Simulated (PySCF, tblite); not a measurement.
# C5H11NO: Lewis adducts

Aim: compute the Lewis adducts of C5H11NO (`CNC(=O)C(C)C`).

Programs: tblite 0.8.0 and PySCF 2.14.0, with routines of our own; each step states its level. All values are computed. Atoms count from 0.

### 1 The starting structure

18 atoms, charge 0, multiplicity 1; geometry from: start built from the parent or by distance geometry.

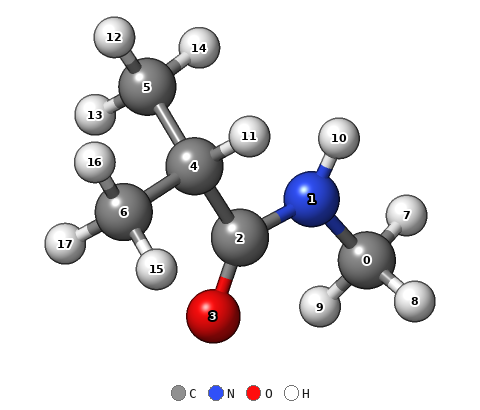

The starting geometry (carbon grey, nitrogen blue, oxygen red, hydrogen white).

### 2 Optimising the geometry with GFN2-xTB

Job settings and geometry (Å):

```
{"job": {"kind": "relax", "xc": "GFN2-xTB", "basis": "xTB"}, "charge": 0, "multiplicity": 1}
C      2.827200     0.063900    -0.402900
N      1.414200     0.461200    -0.325000
C      0.510700    -0.403800     0.263600
O      0.764700    -1.515900     0.618000
C     -0.906600     0.209200     0.382100
C     -1.496800     0.479600    -1.024300
C     -1.835200    -0.689600     1.158900
H      3.316000     0.737600    -1.110800
H      3.282600     0.175100     0.585400
H      2.887300    -0.972500    -0.719100
H      1.185000     1.428500    -0.400900
H     -0.816800     1.156500     0.911100
H     -2.508000     0.897900    -0.924500
H     -1.528200    -0.441300    -1.616400
H     -0.882400     1.214700    -1.574000
H     -1.435200    -0.887500     2.189400
H     -2.819300    -0.226600     1.295300
H     -1.976900    -1.674300     0.670800
```

Command:

```bash
$ OMP_NUM_THREADS=1 python redox_run.py task.json out
```

The driver reads the jobs from task.json and runs them one after another.

The log of the run:

```text
step      E/eV     max force
  0    -634.28956    1.864
  1    -634.35174    1.707
  2    -634.38236    0.411
  3    -634.38987    0.271
  4    -634.39415    0.120
  5    -634.39598    0.096
  6    -634.39761    0.107
  7    -634.39991    0.149
  8    -634.40184    0.133
  9    -634.40370    0.106
 10    -634.40561    0.119
 11    -634.40750    0.121
 12    -634.40880    0.073
 13    -634.40953    0.068
 14    -634.41012    0.066
 15    -634.41085    0.082
 16    -634.41168    0.081
 17    -634.41249    0.060
 18    -634.41331    0.074
 19    -634.41431    0.085
 20    -634.41557    0.104
 21    -634.41709    0.104
 22    -634.41888    0.103
 23    -634.42118    0.128
 24    -634.42413    0.160
 25    -634.42700    0.136
 26    -634.42901    0.113
 27    -634.43083    0.106
 28    -634.43242    0.129
 29    -634.43304    0.244
 30    -634.43515    0.110
 31    -634.43687    0.128
 32    -634.43903    0.199
 33    -634.44109    0.195
 34    -634.44277    0.117
 35    -634.44384    0.090
 36    -634.44455    0.092
 37    -634.44522    0.082
 38    -634.44599    0.062
 39    -634.44687    0.079
 40    -634.44741    0.091
 41    -634.44817    0.082
 42    -634.44876    0.066
 43    -634.44933    0.072
 44    -634.44987    0.074
 45    -634.45045    0.072
 46    -634.45098    0.062
 47    -634.45140    0.068
 48    -634.45171    0.047
 49    -634.45196    0.044
 50    -634.45219    0.040
 51    -634.45236    0.040
 52    -634.45248    0.026
 53    -634.45258    0.027
 54    -634.45269    0.025
 55    -634.45281    0.034
 56    -634.45292    0.028
 57    -634.45300    0.019
 58    -634.45304    0.017
 59    -634.45308    0.021
 60    -634.45312    0.028
 61    -634.45317    0.021
 62    -634.45322    0.022
 63    -634.45326    0.016
 64    -634.45331    0.016
 65    -634.45336    0.020
 66    -634.45343    0.021
 67    -634.45350    0.019
 68    -634.45356    0.020
 69    -634.45361    0.018
 70    -634.45366    0.019
 71    -634.45372    0.021
 72    -634.45378    0.019
 73    -634.45382    0.014
 74    -634.45386    0.013
 75    -634.45389    0.014
 76    -634.45393    0.014
 77    -634.45396    0.012
 78    -634.45398    0.009
```

Along the way: (not every step is listed)

```csv
step,energy from step 0 (eV),largest force (eV/Å)
0,0.0000,1.8639
1,-0.0622,1.7068
2,-0.0928,0.4110
3,-0.1003,0.2708
4,-0.1046,0.1203
5,-0.1064,0.0960
6,-0.1080,0.1075
7,-0.1103,0.1485
8,-0.1123,0.1326
14,-0.1206,0.0660
20,-0.1260,0.1040
26,-0.1394,0.1135
32,-0.1495,0.1993
38,-0.1564,0.0621
44,-0.1603,0.0741
50,-0.1626,0.0402
56,-0.1634,0.0277
62,-0.1637,0.0218
68,-0.1640,0.0197
73,-0.1643,0.0145
74,-0.1643,0.0127
75,-0.1643,0.0140
76,-0.1644,0.0141
77,-0.1644,0.0117
78,-0.1644,0.0095
```

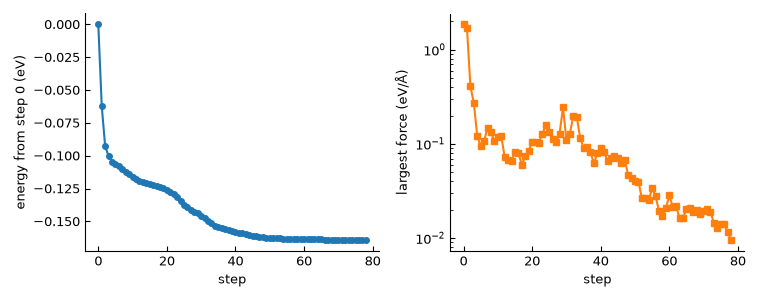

Energy and largest force along the relaxation.

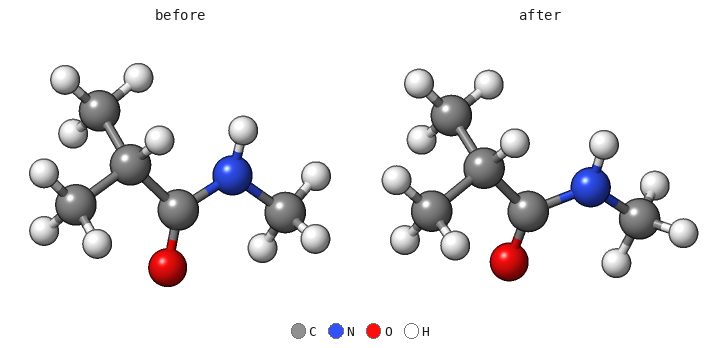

The geometry before (left) and after (right).

Distances of close pairs at the start and the end, largest changes first:

```csv
bond,before (Å),after (Å),change (Å)
C6–H15,1.123,1.088,-0.035
N1–C2,1.382,1.354,-0.028
C0–N1,1.470,1.442,-0.028
C6–H17,1.108,1.087,-0.021
C2–C4,1.549,1.528,-0.021
C4–C5,1.549,1.531,-0.018
C2–O3,1.195,1.212,+0.017
C4–C6,1.508,1.525,+0.017
```

The final coordinates are the input of the step that follows.

### 3 Infrared spectrum with GFN2-xTB

Job settings and geometry (Å):

```
{"job": {"kind": "ir", "xc": "GFN2-xTB", "basis": "xTB"}, "charge": 0, "multiplicity": 1}
C      2.816506     0.086825    -0.323158
N      1.456944     0.482710    -0.049247
C      0.455188    -0.411819     0.123911
O      0.632080    -1.609713     0.077219
C     -0.913018     0.233334     0.336827
C     -1.532170     0.473941    -1.042882
C     -1.794906    -0.681159     1.180542
H      3.145048     0.465655    -1.293513
H      3.492126     0.455015     0.451645
H      2.837801    -1.001820    -0.333356
H      1.256636     1.469005    -0.009313
H     -0.786494     1.195051     0.846766
H     -2.514849     0.929093    -0.940284
H     -1.640249    -0.472348    -1.567688
H     -0.905259     1.132034    -1.642057
H     -1.390051    -0.778656     2.185256
H     -2.805496    -0.284820     1.245905
H     -1.827358    -1.669693     0.730113
```

The log of the run:

```text
mode    cm-1     km/mol
  1      34.7      5.96
  2     124.6      0.58
  3     132.0      0.24
  4     179.5      0.41
  5     192.8      1.93
  6     222.8      4.99
  7     262.8     10.95
  8     302.5      8.17
  9     338.8      8.15
 10     468.4     81.31
 11     478.4     10.24
 12     641.4      2.15
 13     694.3     10.71
 14     845.3     10.81
 15     945.3      2.59
 16     949.4      5.32
 17     989.3      1.32
 18    1058.5     74.37
 19    1088.0      9.46
 20    1108.1      1.67
 21    1121.6     20.26
 22    1146.2      0.49
 23    1188.1      2.89
 24    1200.4     54.44
 25    1289.9      2.04
 26    1326.2      1.78
 27    1392.4      4.79
 28    1401.8      8.65
 29    1414.1      4.02
 30    1424.7    174.56
 31    1464.4     11.44
 32    1484.9      5.16
 33    1484.9     11.61
 34    1491.9      1.31
 35    1498.6      5.74
 36    1503.9     10.30
 37    1748.5    431.77
 38    2919.7     55.74
 39    2962.3     36.53
 40    2980.1     51.72
 41    3022.1     34.98
 42    3029.2     15.04
 43    3033.0      0.48
 44    3034.0     73.47
 45    3039.1     20.53
 46    3044.1     27.11
 47    3053.9     18.72
 48    3459.8      2.87
ZPE 408.028  H(298)-E 434.643  G(298)-E 320.938 kJ/mol  S 381.37 J/(mol K)
```

Which atoms move in the most intense modes:

```csv
cm⁻¹,km/mol,atoms
468,81.3,H10 75 %
1058,74.4,"C2 28 %, C0 26 %, N1 10 %"
1200,54.4,"H10 45 %, C0 13 %, C2 12 %, N1 12 %"
1425,174.6,"N1 35 %, H10 20 %, C2 18 %"
1748,431.8,"C2 64 %, O3 33 %"
2920,55.7,H11 93 %
2980,51.7,"H8 58 %, H7 38 %"
3034,73.5,"H16 68 %, H12 13 %"
```

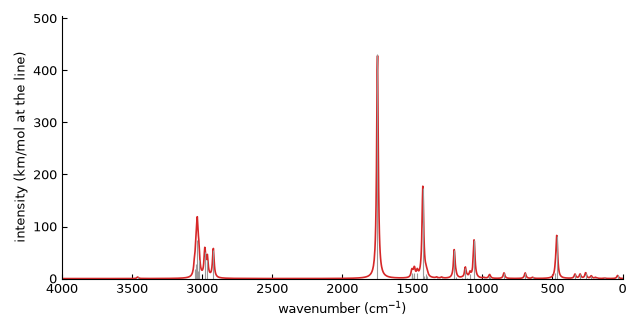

The infrared spectrum from these modes, unscaled. Lines are broadened to a width of 14 cm⁻¹ (Lorentzian).

### 4 Geometry optimisation at PBE0-D3(BJ)/ma-def2-SVP

Settings changed since step 3:

```diff
@@ -1,2 +1,2 @@
-{"job": {"kind": "ir", "xc": "GFN2-xTB", "basis": "xTB"}, "charge": 0, "multiplicity": 1}
+{"job": {"xc": "PBE0", "basis": "ma-def2-SVP", "d3": "d3bj", "grid": 1, "kind": "geom"}, "charge": 0, "multiplicity": 1}
 C      2.816506     0.086825    -0.323158
```

The log of the run:

```text
step   0  E = -326.55737106  max force = 0.013179
step   1  E = -326.55904848  max force = 0.003284
step   2  E = -326.55919111  max force = 0.000622
step   3  E = -326.55936499  max force = 0.001707
step   4  E = -326.55940890  max force = 0.000805
step   5  E = -326.55944586  max force = 0.000255
step   6  E = -326.55945406  max force = 0.000407
optimisation converged
```

Run time: 1.7 min. Hardware: 1 thread of AMD EPYC 7R43, shared host; peak memory 0.74 GiB.

Step by step:

```csv
step,energy from step 0 (eV),largest force component (eV/Å)
0,0.0000,0.6777
1,-0.0456,0.1689
2,-0.0495,0.0320
3,-0.0543,0.0878
4,-0.0555,0.0414
5,-0.0565,0.0131
6,-0.0567,0.0209
```

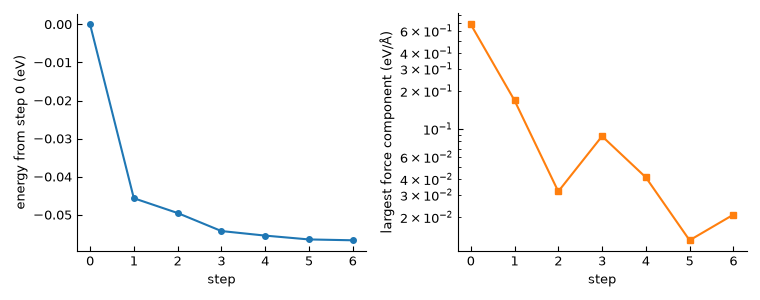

Energy and force, step by step.

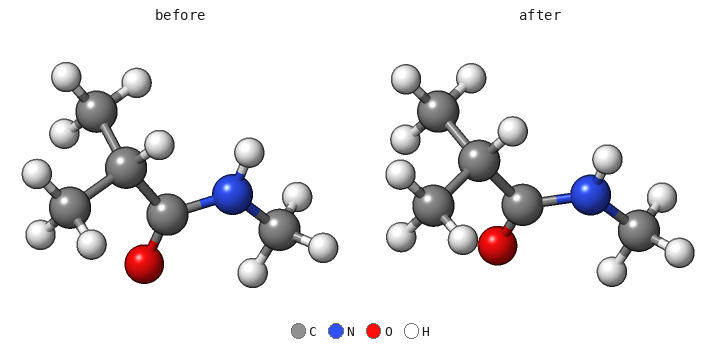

The geometry before (left) and after (right).

Close pairs (by a distance rule), those that changed most:

```csv
bond,before (Å),after (Å),change (Å)
C6–H17,1.087,1.100,+0.013
C6–H16,1.087,1.101,+0.013
C6–H15,1.088,1.101,+0.013
C5–H12,1.088,1.101,+0.013
C5–H13,1.087,1.100,+0.013
C5–H14,1.089,1.101,+0.012
C0–H7,1.092,1.103,+0.011
C4–H11,1.096,1.105,+0.009
```

The end geometry stands in the next job.

```csv
at the end point,value
point group (found at 0.08 Å tolerance),C1
"rotational constants (GHz, main isotopes)","4.725, 1.580, 1.532"
dipole moment (D),3.72
```

### 5 Single point (C₅H₁₁NO): wB97X-D3(BJ)/ma-def2-SVP

Geometry: PBE0-D3(BJ)/ma-def2-SVP.

Job settings and geometry (Å):

```
{"job": {"kind": "sp", "xc": "wB97X", "basis": "ma-def2-SVP", "d3": "d3bj", "grid": 2}, "charge": 0, "multiplicity": 1}
C      2.860081     0.145020    -0.147322
N      1.490237     0.519113     0.084279
C      0.451737    -0.345071    -0.075704
O      0.606806    -1.509391    -0.402318
C     -0.933572     0.240391     0.169157
C     -1.702402     0.273223    -1.149848
C     -1.660421    -0.587179     1.223600
H      3.262390     0.600565    -1.067638
H      3.498505     0.438513     0.699908
H      2.895322    -0.946584    -0.258835
H      1.276675     1.473868     0.337754
H     -0.823176     1.275288     0.540709
H     -2.712205     0.685004    -0.999391
H     -1.799943    -0.745369    -1.554476
H     -1.191327     0.890406    -1.904930
H     -1.126873    -0.578497     2.186385
H     -2.675895    -0.196762     1.391203
H     -1.738796    -1.632688     0.890354
```

The log of the run:

```text
coarse grid: 14400 points
cycle   1  E = -326.8800014916  dE =  1.071e+00  |g| = 8.250e-01  |ddm| = 4.985e+00
cycle   2  E = -326.7562656538  dE =  1.237e-01  |g| = 1.217e+00  |ddm| = 3.618e+00
cycle   3  E = -327.0300949139  dE = -2.738e-01  |g| = 5.976e-02  |ddm| = 2.314e+00
cycle   4  E = -327.0308750401  dE = -7.801e-04  |g| = 3.880e-02  |ddm| = 1.704e-01
cycle   5  E = -327.0312012868  dE = -3.262e-04  |g| = 7.106e-03  |ddm| = 6.576e-02
cycle   6  E = -327.0312221196  dE = -2.083e-05  |g| = 3.113e-03  |ddm| = 2.679e-02
cycle   7  E = -327.0312260828  dE = -3.963e-06  |g| = 1.109e-03  |ddm| = 1.327e-02
final grid: 137336 points
cycle   8  E = -327.0741618137  dE = -2.323e-05  |g| = 5.800e-03  |ddm| = 5.494e-02
cycle   9  E = -327.0741584910  dE =  3.323e-06  |g| = 7.546e-03  |ddm| = 1.694e-02
cycle  10  E = -327.0741687888  dE = -1.030e-05  |g| = 4.787e-04  |ddm| = 9.835e-03
cycle  11  E = -327.0741688517  dE = -6.288e-08  |g| = 2.259e-04  |ddm| = 1.077e-03
cycle  12  E = -327.0741688683  dE = -1.659e-08  |g| = 4.294e-05  |ddm| = 7.197e-04
cycle  13  E = -327.0741688693  dE = -9.835e-10  |g| = 2.776e-05  |ddm| = 1.782e-04
converged SCF energy = -327.0741688693
```

Wall time 14 s (1 thread of AMD EPYC 7R43, shared host); peak memory 0.93 GiB.

### 6 Geometry optimisation with GFN2-xTB

This step treats C6H14NO−, `CN[C@@](C)([O-])C(C)C`.

Job settings and geometry (Å):

```
{"job": {"kind": "relax", "xc": "GFN2-xTB", "basis": "xTB"}, "charge": -1, "multiplicity": 1}
C      2.876300     0.138900    -0.152600
N      1.479500     0.527800     0.061300
C      0.469200    -0.352700    -0.072500
O      0.604300    -1.494800    -0.422900
C     -0.936800     0.236600     0.180500
C     -1.713400     0.271500    -1.158600
C     -1.660000    -0.581400     1.212600
H      3.273800     0.609600    -1.062600
H      3.507500     0.431700     0.698700
H      2.886000    -0.949300    -0.253500
H      1.269800     1.469900     0.330900
H     -0.831600     1.268600     0.540600
H     -2.723400     0.687300    -0.982800
H     -1.792500    -0.747300    -1.563400
H     -1.198800     0.907300    -1.904400
H     -1.133200    -0.576600     2.207400
H     -2.674700    -0.190600     1.394200
H     -1.742300    -1.644100     0.886900
C      0.601400    -0.260200    -1.590700
H      1.673800    -0.426400    -1.882200
H     -0.030500    -1.030600    -2.085000
H      0.280700     0.738800    -1.967300
```

The log of the run:

```text
step      E/eV     max force
  0    -730.99072   20.136
  1    -734.60752    6.775
  2    -736.13899    3.418
  3    -736.92431    3.108
  4    -737.31425    1.982
  5    -737.60536    2.299
  6    -737.79694    1.770
  7    -737.97416    0.656
  8    -738.02332    0.529
  9    -738.08370    0.598
 10    -738.10526    0.343
 11    -738.12919    0.289
 12    -738.14589    0.309
 13    -738.16721    0.393
 14    -738.18741    0.357
 15    -738.20551    0.265
 16    -738.21915    0.261
 17    -738.23156    0.251
 18    -738.24511    0.264
 19    -738.25749    0.234
 20    -738.26633    0.187
 21    -738.27312    0.200
 22    -738.27876    0.189
 23    -738.28396    0.174
 24    -738.28960    0.187
 25    -738.29586    0.177
 26    -738.30279    0.172
 27    -738.30983    0.170
 28    -738.31704    0.199
 29    -738.32513    0.210
 30    -738.33266    0.206
 31    -738.33845    0.200
 32    -738.34320    0.154
 33    -738.34734    0.156
 34    -738.35117    0.122
 35    -738.35466    0.115
 36    -738.35770    0.101
 37    -738.36098    0.143
 38    -738.36510    0.165
 39    -738.36966    0.154
 40    -738.37411    0.156
 41    -738.37838    0.135
 42    -738.38270    0.148
 43    -738.38691    0.153
 44    -738.39117    0.156
 45    -738.39544    0.200
 46    -738.40050    0.189
 47    -738.40616    0.175
 48    -738.41451    0.226
 49    -738.41925    0.220
 50    -738.42424    0.169
 51    -738.42708    0.159
 52    -738.43008    0.137
 53    -738.43280    0.162
 54    -738.43564    0.242
 55    -738.43884    0.164
 56    -738.44307    0.180
 57    -738.44710    0.198
 58    -738.45117    0.173
 59    -738.45479    0.117
 60    -738.45742    0.099
 61    -738.46060    0.169
 62    -738.46363    0.182
 63    -738.46696    0.247
 64    -738.47057    0.146
 65    -738.47539    0.122
 66    -738.47883    0.124
 67    -738.48199    0.134
 68    -738.48518    0.136
 69    -738.48893    0.174
 70    -738.49300    0.176
 71    -738.49624    0.134
 72    -738.49834    0.098
 73    -738.50022    0.100
 74    -738.50179    0.112
 75    -738.50342    0.091
 76    -738.50497    0.080
 77    -738.50670    0.103
 78    -738.50859    0.110
 79    -738.51065    0.092
 80    -738.51255    0.081
 81    -738.51426    0.076
 82    -738.51592    0.089
 83    -738.51778    0.108
 84    -738.51994    0.126
 85    -738.52220    0.099
 86    -738.52423    0.091
 87    -738.52603    0.099
 88    -738.52781    0.096
 89    -738.52989    0.102
 90    -738.53210    0.112
 91    -738.53408    0.131
 92    -738.53556    0.099
 93    -738.53693    0.075
 94    -738.53851    0.079
 95    -738.54031    0.071
 96    -738.54158    0.064
 97    -738.54262    0.057
 98    -738.54352    0.055
 99    -738.54445    0.055
100    -738.54529    0.062
101    -738.54603    0.056
102    -738.54673    0.067
103    -738.54766    0.074
104    -738.54872    0.104
105    -738.54973    0.080
106    -738.55044    0.057
107    -738.55097    0.058
108    -738.55144    0.053
109    -738.55181    0.040
110    -738.55202    0.028
111    -738.55212    0.020
112    -738.55222    0.026
113    -738.55235    0.028
114    -738.55248    0.020
115    -738.55258    0.023
116    -738.55266    0.024
117    -738.55277    0.021
118    -738.55289    0.021
119    -738.55300    0.018
120    -738.55306    0.012
121    -738.55309    0.010
122    -738.55312    0.010
```

Along the way: (not every step is listed)

```csv
step,energy from step 0 (eV),largest force (eV/Å)
0,0.0000,20.1364
1,-3.6168,6.7750
2,-5.1483,3.4179
3,-5.9336,3.1077
4,-6.3235,1.9821
5,-6.6146,2.2988
6,-6.8062,1.7699
7,-6.9834,0.6563
8,-7.0326,0.5290
18,-7.2544,0.2643
28,-7.3263,0.1994
38,-7.3744,0.1645
48,-7.4238,0.2260
58,-7.4605,0.1728
68,-7.4945,0.1357
78,-7.5179,0.1103
88,-7.5371,0.0957
98,-7.5528,0.0547
108,-7.5607,0.0531
117,-7.5620,0.0214
118,-7.5622,0.0214
119,-7.5623,0.0176
120,-7.5623,0.0118
121,-7.5624,0.0103
122,-7.5624,0.0099
```

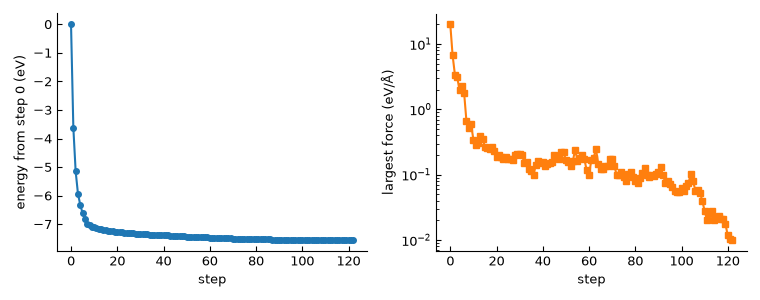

Energy and force, step by step.

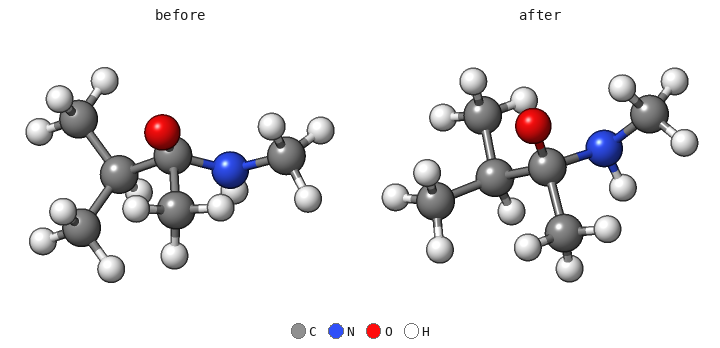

Before and after, at one scale.

Distances of close pairs at the start and the end, largest changes first:

```csv
bond,before (Å),after (Å),change (Å)
N1–C2,1.347,1.548,+0.201
C2–O3,1.202,1.288,+0.086
C2–C18,1.527,1.584,+0.057
C2–C4,1.545,1.593,+0.048
C6–H15,1.126,1.086,-0.040
C18–H19,1.124,1.090,-0.034
C0–N1,1.466,1.437,-0.029
C6–H17,1.115,1.088,-0.027
```

The next job starts from the end point, and lists it.

### 7 Infrared spectrum with GFN2-xTB

Job settings and geometry (Å):

```
{"job": {"kind": "ir", "xc": "GFN2-xTB", "basis": "xTB"}, "charge": -1, "multiplicity": 1}
C      2.661453    -0.307941     0.402174
N      1.424313     0.414845     0.293882
C      0.418173    -0.293883    -0.644671
O      0.494335    -1.578971    -0.590540
C     -0.972661     0.302373    -0.146308
C     -2.101539    -0.208480    -1.033307
C     -1.191861    -0.162840     1.286453
H      3.417370    -0.066063    -0.368218
H      3.118846    -0.145224     1.387727
H      2.375923    -1.360503     0.295842
H      1.575119     1.360820    -0.047172
H     -0.936382     1.399841    -0.177292
H     -3.079591    -0.039325    -0.573910
H     -1.954612    -1.277706    -1.174767
H     -2.093632     0.278401    -2.007176
H     -0.434123     0.273046     1.931118
H     -2.186867     0.102956     1.655758
H     -1.071997    -1.243680     1.300826
C      0.699310     0.302619    -2.084987
H      1.744111     0.125186    -2.339544
H      0.084659    -0.216339    -2.816972
H      0.494756     1.374975    -2.134513
```

The log of the run:

```text
mode    cm-1     km/mol
  1      71.8      3.46
  2      83.0      2.94
  3     174.0      3.99
  4     186.1      3.13
  5     197.9      1.18
  6     211.9      6.08
  7     245.5     10.24
  8     252.8      6.91
  9     315.5     18.08
 10     340.3      3.57
 11     355.2      3.67
 12     387.2      1.56
 13     454.2      2.05
 14     512.1      8.57
 15     582.7      7.42
 16     700.1     57.01
 17     762.2     85.13
 18     808.9     18.09
 19     886.2    114.16
 20     937.9      8.86
 21     941.6      9.22
 22     984.2      3.41
 23    1005.7     77.09
 24    1039.4    170.24
 25    1057.4     22.40
 26    1085.1     17.16
 27    1122.7     34.89
 28    1133.2     38.67
 29    1162.6      5.25
 30    1187.1      8.91
 31    1254.2     35.11
 32    1299.9    163.16
 33    1325.4     11.87
 34    1339.6      7.35
 35    1354.1     15.21
 36    1378.0      0.62
 37    1384.5     31.95
 38    1403.6    111.50
 39    1479.1      2.41
 40    1479.3      5.32
 41    1497.4      1.15
 42    1504.9      7.36
 43    1507.0     29.96
 44    1508.1      4.25
 45    1514.1      0.49
 46    1531.0      2.85
 47    2754.0    206.67
 48    2862.3    118.45
 49    2866.9    195.81
 50    2918.6     29.80
 51    2923.6     45.75
 52    2933.2    124.32
 53    2935.8    272.82
 54    2990.3     92.25
 55    3005.2     59.88
 56    3015.6     45.42
 57    3017.9     56.71
 58    3029.0     34.27
 59    3043.7     41.56
 60    3318.9     67.42
ZPE 499.797  H(298)-E 529.954  G(298)-E 410.009 kJ/mol  S 402.30 J/(mol K)
```

Which atoms move in the most intense modes:

```csv
cm⁻¹,km/mol,atoms
886,114.2,"C2 34 %, H21 13 %, C18 12 %, H10 11 %"
1039,170.2,"C2 36 %, H19 25 %, C18 14 %"
1300,163.2,"C2 29 %, H10 19 %, O3 17 %, H9 11 %"
2754,206.7,H7 88 %
2862,118.5,H11 92 %
2867,195.8,H8 88 %
2933,124.3,H21 86 %
2936,272.8,"H12 71 %, H16 15 %"
```

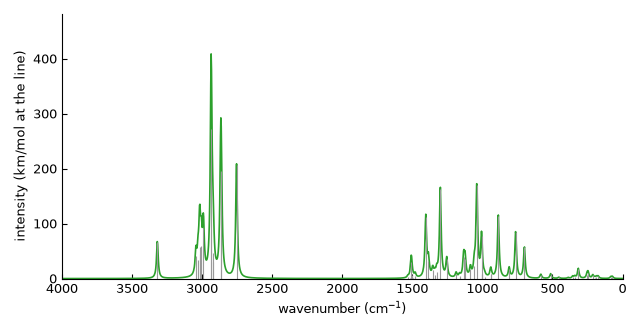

The infrared spectrum from these modes, unscaled. Lines are broadened to a width of 14 cm⁻¹ (Lorentzian).

(Part 1 of 3 ends here.)
